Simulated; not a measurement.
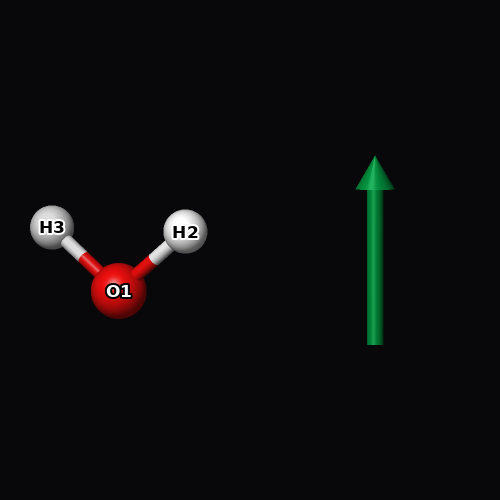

The arrow beside the molecule shows the direction of the dipole moment, from the negative to the positive end (its length means nothing). Computed geometry: PBE0-D4/def2-TZVP optimisation. Properties computed with RKS PBE0-D4/def2-TZVP.

### How large is the dipole moment?

2.07 D; it points from the side of O1 to the side of H2, H3 (the outermost atoms at the two ends).

Timing: the PBE0-D4/def2-TZVP relaxation behind this (3 atoms in its input) needed 0.7 s of wall time on 4 threads of Arm Neoverse V2. The host was shared with other jobs. The program was a development build.
